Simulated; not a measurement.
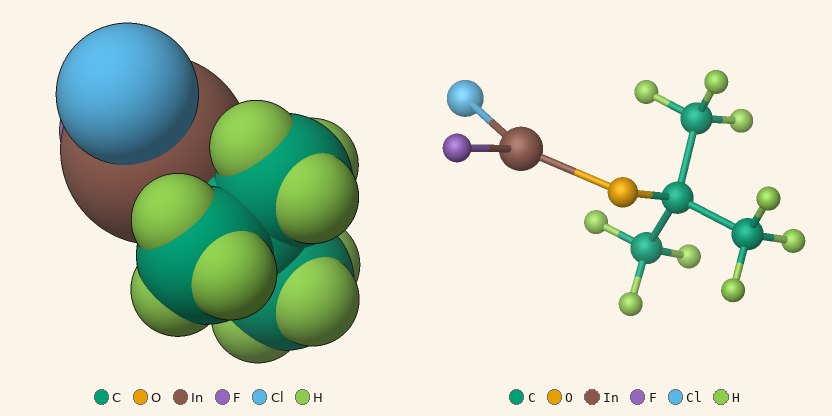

Two views of one molecule.

The computed structure is the end point of a PBE0-D4/def2-TZVP optimisation. No frequency run is at hand to confirm it as a minimum.

Count the atoms of each element.

Answer. C4H9ClFInO, 17 atoms: 4 carbon, 9 hydrogen, 1 chlorine, 1 fluorine, 1 indium and 1 oxygen.

Give the symmetry (Schoenflies symbol).

Answer. Cs.

What is its SMILES?

Answer. CC(C)(C)[O][In]([F])[Cl]

The parts below concern this one geometry. Atoms keep their numbers from picture to picture.

### Shape

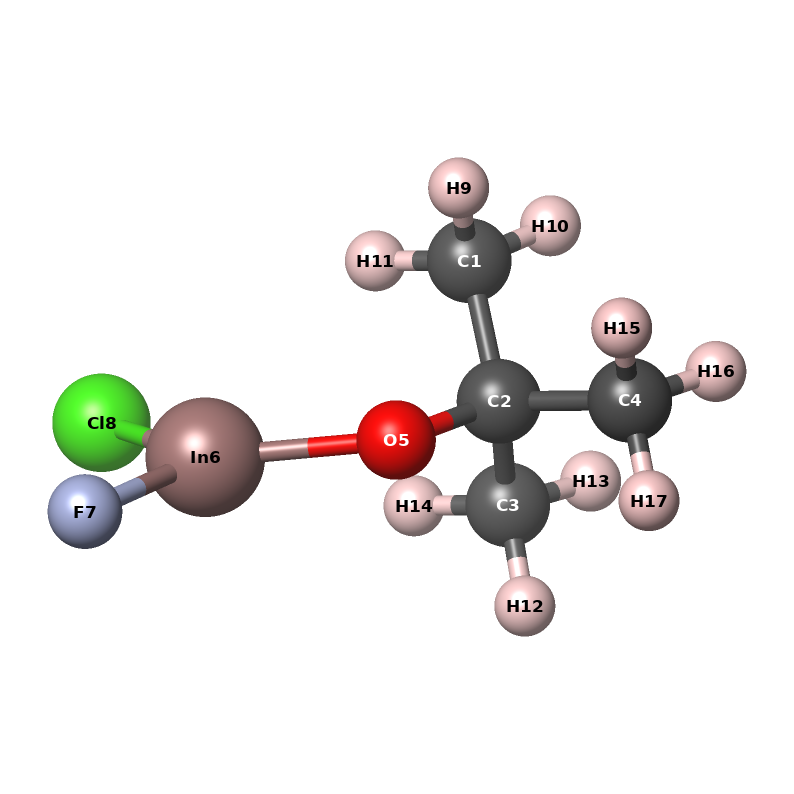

No frequency run is at hand to confirm it as a minimum.

How are the neighbours of atom 5 arranged?

Answer. O5 has 2 neighbours (C2 at 1.43, In6 at 1.96 Å); the arrangement is bent.

Describe the coordination of atom 1.

Answer. C1 has 4 neighbours (C2 at 1.52, H9 at 1.09, H10 at 1.09, H11 at 1.10 Å); the arrangement is tetrahedral.

Describe the coordination of atom 4.

Answer. C4 has 4 neighbours (C2 at 1.52, H15 at 1.09, H16 at 1.09, H17 at 1.09 Å); the arrangement is tetrahedral.

How are the neighbours of atom 2 arranged?

Answer. C2 has 4 neighbours (C1 at 1.52, C3 at 1.52, C4 at 1.52, O5 at 1.43 Å); the arrangement is tetrahedral.

Which bond is the longest?

Answer. In6–Cl8, 2.303 Å.

What is the dihedral angle C4–C2–O5–In6?

Answer. 180° in size, that is anti.

### Electronic properties

No frequency run is at hand to confirm it as a minimum. Method: RKS ωB97X-V/def2-TZVPP, core potentials on In.

What is the HOMO energy (Kohn–Sham orbital)?

Answer. −10.71 eV.

Estimate the HOMO–LUMO gap.

Answer. 10.36 eV.

### Dipole moment

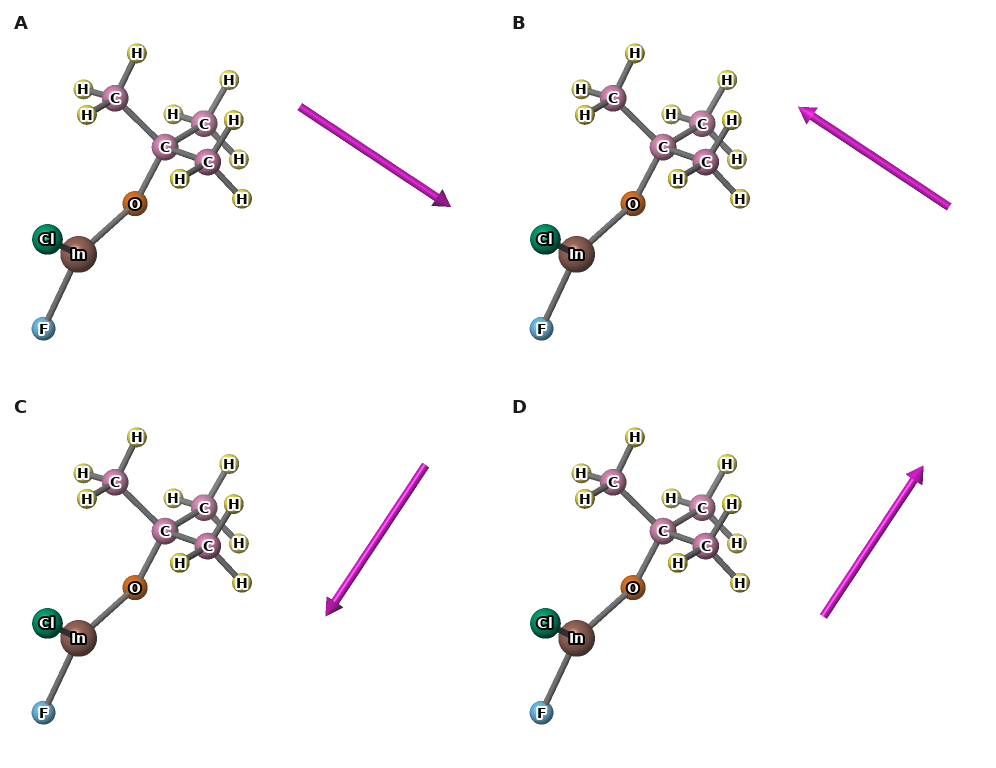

The same molecule four times, each with an arrow. No frequency run is at hand to confirm it as a minimum. Method: RKS r2SCAN-D4/def2-TZVPP, core potentials on In.

Which arrow points along the dipole moment, from the negative to the positive end?

Answer. D. The dipole moment is 3.44 D.

### Charges

The questions are on Mulliken charges. No frequency run is at hand to confirm it as a minimum. Method: RKS B3LYP-D4/def2-TZVPP, core potentials on In.

Give the Mulliken charges atom by atom.

```csv
atom,value (e)
C1,−0.31
C2,0.36
C3,−0.31
C4,−0.25
O5,−0.50
In6,1.03
F7,−0.46
Cl8,−0.33
H9,0.10
H10,0.08
H11,0.08
H12,0.10
H13,0.08
H14,0.08
H15,0.09
H16,0.07
H17,0.09
```

Mulliken values depend strongly on the basis set and can even reverse the polarity of a bond.

Wall times with 17 atoms in the input: B3LYP-D4/def2-TZVPP single point, 3.6 s; r2SCAN-D4/def2-TZVPP single point, 3.6 s; wB97X-V/def2-TZVPP single point, 4.7 s; PBE0-D4/def2-TZVP relaxation, 55 s. They ran on one NVIDIA H100 GPU, with 2 threads (processor not recorded). Launch command: `dft run in.yaml --threads 2 --pin off --events-out ev --progress --plain --max-ram 20480MiB --backend cuda --devices 0, --max-vram 18GiB`. Each time covers all that its run computed. Some GPUs were shared, so the times are rough. The program was a development build.
